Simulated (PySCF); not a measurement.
# One shape, several levels: triplet CH3I

Aim: a comparison of 6 runs (U-wB97X/def2-SVPD, UBHLYP/def2-SVPD, UM06-2X/def2-SVPD, UM06-L/def2-SVPD, UPBE0/def2-SVPD, UTPSS/def2-SVPD) of triplet CH3I. The job is set up through a Python script.

Program for the calculation: PySCF 2.14.0.

5 further runs of the same task are left out: 5 set aside as unsound or not needed.

## Step 1: Starting point

CH3I has 5 atoms, charge 0, and is taken as a triplet. SMILES of the parent species: `CI`. Geometry: relaxed at PBE0-D4/def2-TZVP. That shape belongs to the parent species and isn't relaxed for this state.

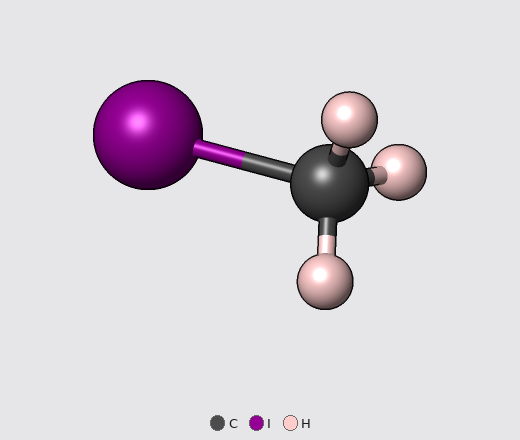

The structure, seen from a chosen angle (carbon dark grey, iodine purple, hydrogen pink).

## Step 2: The energy at U-wB97X/def2-SVPD (core potential) (run 1)

input.py reads:

```python
from pyscf import gto, dft

mol = gto.M(
    atom='''
C   -0.044100  -0.162730   0.153180
I    0.368060   1.358130  -1.278460
H    0.760650  -0.889590   0.103440
H   -0.088230   0.307420   1.130650
H   -0.996380  -0.613220  -0.108810
''',
    ecp={'I': 'def2-svp'},
    spin=2,
    verbose=3,
    max_memory=1860,
    charge=0,
    basis='def2-svpd',
)

mf = dft.UKS(mol, xc='wb97x')
mf.conv_tol = 1e-10
mf.grids.level = 5
mf.kernel()
if not mf.converged:
    mf = mf.newton().run(mf.mo_coeff, mf.mo_occ)

e_final = mf.e_tot
print('E = %.10f Eh' % e_final)
```

The run is started by

```
$ OMP_NUM_THREADS=1 python input.py
```

Standard output:

```text
WARN: HOMO -0.62570833592984 >= LUMO -0.849808014554366

WARN: HOMO -0.14279615754884 >= LUMO -0.250177896357252

WARN: HOMO -0.172616255364762 >= LUMO -0.244885161213793

converged SCF energy = -337.443221682805  <S^2> = 2.0061744  2S+1 = 3.0041134
E = -337.4432216828 Eh
```

It took 31 s on 1 thread of Arm Neoverse V1, shared host; peak memory 0.4 GiB.

## Step 3: The energy at UBHLYP/def2-SVPD (core potential) (run 2)

calc.py reads:

```python
from pyscf import gto, dft

mol = gto.M(
    atom='''
C     -0.083337    -0.307515     0.289468
I      0.695533     2.566494    -2.415939
H      1.437420    -1.681081     0.195473
H     -0.166731     0.580940     2.136619
H     -1.882885    -1.158818    -0.205621
''',
    ecp={'I': 'def2-svp'},
    unit='bohr',
    verbose=4,
    max_memory=1860,
    basis='def2-svpd',
    spin=2,
)

calc0 = dft.UKS(mol)
calc0.xc = 'bhandhlyp'
calc0.grids.level = 5
calc0.conv_tol = 1e-10
calc0.kernel()
if not calc0.converged:
    calc0 = calc0.newton().run(calc0.mo_coeff, calc0.mo_occ)

etot = calc0.e_tot
print(f'total energy: {etot:.8f} hartree')
```

The run is started by

```
$ OMP_NUM_THREADS=1 python calc.py
```

Standard output:

```text
PySCF version 2.14.0

[... 53 lines left out ...]
[... the frontier-level lines of each cycle are left out ...]
[... 17 lines left out ...]
[... 17 lines left out ...]
[... 17 lines left out ...]
[... 17 lines left out ...]
[... 1 line left out ...]
cycle= 13 E= -337.335065114292  delta_E= -9.05e-10  |g|= 7.02e-06  |ddm|= 0.000105


cycle= 14 E= -337.335065114371  delta_E= -7.96e-11  |g|= 2.38e-06  |ddm|= 3.03e-05


Extra cycle  E= -337.335065114387  delta_E= -1.54e-11  |g|= 1.36e-06  |ddm|= 1.41e-05
converged SCF energy = -337.335065114387  <S^2> = 2.0073586  2S+1 = 3.0049017
total energy: -337.33506511 hartree
```

Run time: 21 s. Hardware: 1 thread of Arm Neoverse V1, shared host; peak memory 0.4 GiB.

Runs 3 to 5 aren't shown in full; the table further down has their settings and results.

## Step 4: The energy at UTPSS/def2-SVPD (core potential) (run 6)

start.xyz reads:

```xyz
5
CH3I
C     -0.044100    -0.162730     0.153180
I      0.368060     1.358130    -1.278460
H      0.760650    -0.889590     0.103440
H     -0.088230     0.307420     1.130650
H     -0.996380    -0.613220    -0.108810
```

input.py reads:

```python
from pyscf import gto, dft

mol = gto.M(
    atom='start.xyz',
    charge=0,
    basis='def2-svpd',
    spin=2,
    max_memory=1860,
    ecp={'I': 'def2-svp'},
    verbose=3,
)

mf = dft.UKS(mol)
mf.xc = 'tpss'
mf.conv_tol = 1e-10
mf.grids.level = 5
mf.kernel()
if not mf.converged:
    mf = mf.newton().run(mf.mo_coeff, mf.mo_occ)

energy = mf.e_tot
print(f'total energy: {energy:.8f} hartree')
```

The run is started by

```
$ OMP_NUM_THREADS=1 python input.py
```

Standard output:

```text
WARN: HOMO -0.693217136385579 >= LUMO -0.824894265611336

WARN: HOMO -0.00507892584015716 >= LUMO -0.00495829882643983

WARN: HOMO -0.111069164330479 >= LUMO -0.164719829738276

WARN: HOMO -0.165399442461458 >= LUMO -0.281487141442227

WARN: HOMO -0.0654466793134336 >= LUMO -0.223106789094523

WARN: HOMO -0.0988322208795918 >= LUMO -0.263776796726755

WARN: HOMO -0.0819315817513964 >= LUMO -0.243608691084928

WARN: HOMO -0.084525207513698 >= LUMO -0.244332295030249

WARN: HOMO -0.0843903732016003 >= LUMO -0.244203637656313

WARN: HOMO -0.0842576200372811 >= LUMO -0.244124087866489

WARN: HOMO -0.0842837211550549 >= LUMO -0.244127234822463

WARN: HOMO -0.084298278525905 >= LUMO -0.244127177817607

WARN: HOMO -0.0842945865228231 >= LUMO -0.244121393208797

WARN: HOMO -0.0842946213523152 >= LUMO -0.244122353389188

WARN: HOMO -0.0842951134266858 >= LUMO -0.244123220111133

WARN: HOMO -0.0842944007717339 >= LUMO -0.244122126703553

WARN: HOMO -0.0842949231341841 >= LUMO -0.244122871651905

converged SCF energy = -337.314179037137  <S^2> = 2.0035071  2S+1 = 3.0023372
total energy: -337.31417904 hartree
```

It took 52 s on 1 thread of Arm Neoverse V1, shared host; peak memory 0.46 GiB.

## Step 5: All runs side by side

```
run                               level  energy (Eh)  dipole moment (D)  HOMO energy (eV)   ⟨S²⟩  wall time
  1  U-wB97X/def2-SVPD (core potential)  -337.443222               0.57             -5.05  2.006       31 s
  2   UBHLYP/def2-SVPD (core potential)  -337.335065               0.56             -3.96  2.007       21 s
  3  UM06-2X/def2-SVPD (core potential)  -337.309834               0.55             -3.87  2.006       65 s
  4   UM06-L/def2-SVPD (core potential)  -337.574085               0.88             -2.17  2.005       53 s
  5    UPBE0/def2-SVPD (core potential)  -337.376713               0.73             -3.16  2.005       21 s
  6    UTPSS/def2-SVPD (core potential)  -337.314179               0.91             -2.29  2.004       52 s
```

## Step 6: Summary of results

| quantity | value |
| --- | --- |
| run 6: total energy | -337.31418 Eh |
| run 6: dipole moment | 0.91 D |
| run 6: HOMO energy (highest over α and β) | -2.29 eV |
| run 6: ⟨S²⟩ | 2.004 |

The dipole moment (its size) runs from 0.55 D (UM06-2X/def2-SVPD) to 0.91 D (UTPSS/def2-SVPD). Totals of different functionals can't be ranked against each other. All runs together took 4.1 min, the longest 65 s.
